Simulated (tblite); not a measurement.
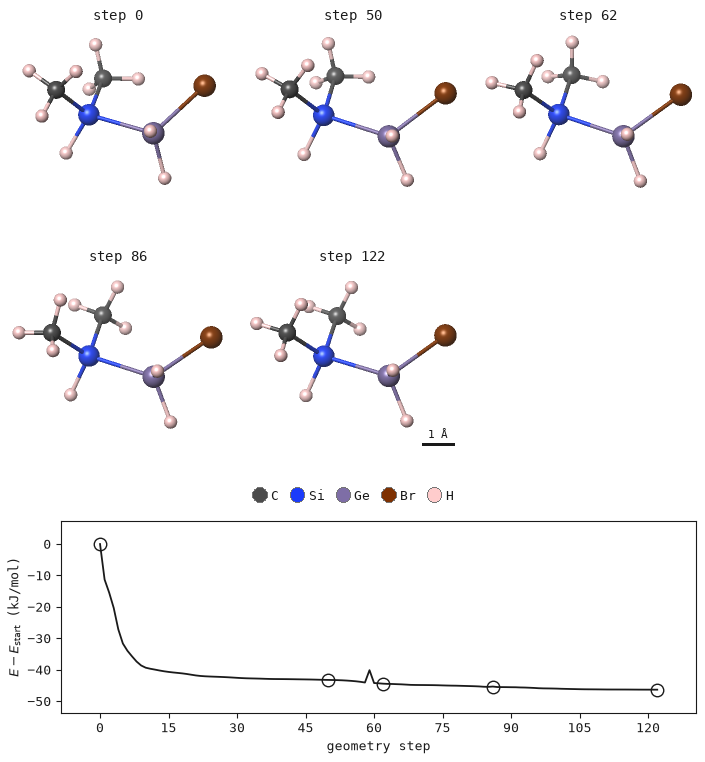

Frames of a relaxation of C$_{2}$H$_{9}$BrGeSi, marked on the history of the run. The picture is a ball-and-stick view, seen from a free direction.

Level of theory: GFN2-xTB geometry optimisation, gas phase (tblite 0.8.0). 

Question: Describe the path.

Answer: The atom that moves furthest after the best rigid fit is an H atom (0.96 Å). Largest moves by element: H 0.96 Å, Br 0.33 Å, C 0.15 Å, Ge 0.07 Å, Si 0.06 Å. Among the contacts that change: Ge–Si 2.323 → 2.391 Å, C–Si 1.853 → 1.898 Å, C–H 1.118 → 1.087 Å, Ge–H 1.557 → 1.531 Å. Among the angles between lasting bonds that change: Si–Ge–H 106.0° → 119.8°, H–Ge–H 114.0° → 101.5°, Br–Ge–H 109.4° → 100.7°. Among other motions, groups turn about C–Si by about 50°, C–Si by about 20°. The energy falls by 46.3 kJ/mol in 122 geometry steps. The run took 1.5 s on 1 thread of Arm Neoverse N1 (shared host). From step 0 to 50: the Br atom moves most (0.37 Å), energy −43.2 kJ/mol. From step 50 to 62: an H atom moves most (0.33 Å), energy −1.19 kJ/mol. From step 62 to 86: H atoms move most (0.51 Å), energy −0.91 kJ/mol. From step 86 to 122: an H atom moves most (0.33 Å), energy −1.00 kJ/mol.
